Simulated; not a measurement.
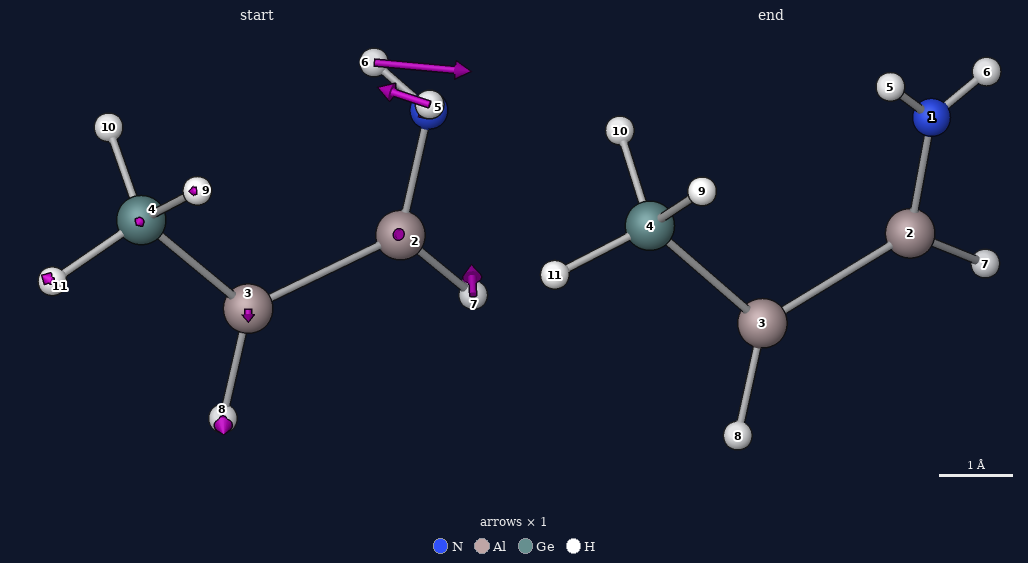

The structure of Al2GeNH7 (coarse preliminary run) before (left) and after (right) a relaxation, at one scale. The purple arrows give the displacements, at their true length.

A ball-and-stick model, seen at a tilt.

The start comes from a force field.

Theory: RKS PBE-D4/def2-SVP.

Input file:
```yaml
crystal:
  periodic: [false, false, false]
  atoms:
    - {symbol: N, position_ang: [0.005500, 2.591600, -0.024200]}
    - {symbol: Al, position_ang: [1.216300, 1.440200, 0.756300]}
    - {symbol: Al, position_ang: [0.847000, -1.007000, 0.540600]}
    - {symbol: Ge, position_ang: [-0.989700, -1.840200, -0.659000]}
    - {symbol: H, position_ang: [-0.972900, 2.393200, 0.354300]}
    - {symbol: H, position_ang: [-0.086800, 2.410600, -1.052400]}
    - {symbol: H, position_ang: [2.510900, 2.022300, 1.547800]}
    - {symbol: H, position_ang: [1.960700, -2.008900, 1.202500]}
    - {symbol: H, position_ang: [-2.351500, -1.317100, 0.070200]}
    - {symbol: H, position_ang: [-1.013000, -1.341300, -2.095400]}
    - {symbol: H, position_ang: [-1.061200, -3.400400, -0.620300]}
basis:
  gaussian: {orbitals: def2-SVP}
hamiltonian: {xc: pbe, dispersion: d4}
relax: {f_tol: 0.03, max_steps: 200}
```

Command:
```bash
dft run in.yaml --threads 4 --pin off --events-out ev --progress --plain --max-ram 10444MiB
```

Describe what moved and what it gained.

Answer. Over 11 accepted moves (13 points after the start) the energy falls by 0.954 eV. The largest force component goes from 1.5 to 0.018 eV/Å. The line search rejected the trial steps at points 9, 12 of the run, counted from 0. H6 moves most after the best rigid fit: 1.38 Å. By element the largest moves are H 1.38 Å, N 0.21 Å, Al 0.20 Å, Ge 0.13 Å. Near-neighbour distances that change, for instance: Al3–Ge4 2.347 → 2.499 Å, Al2–Al3 2.484 → 2.592 Å, Ge4–H9 1.631 → 1.563 Å, N1–Al2 1.844 → 1.795 Å. Bond angles that change, for instance: Al2–N1–H5 109.6° → 125.1°, Al2–N1–H6 111.4° → 125.4°, Al3–Al2–H7 120.9° → 131.1°.

The run behind this (11 atoms in its input) took 7 s on 4 threads of AMD EPYC 9R45. The host was shared, and the program was a development build.
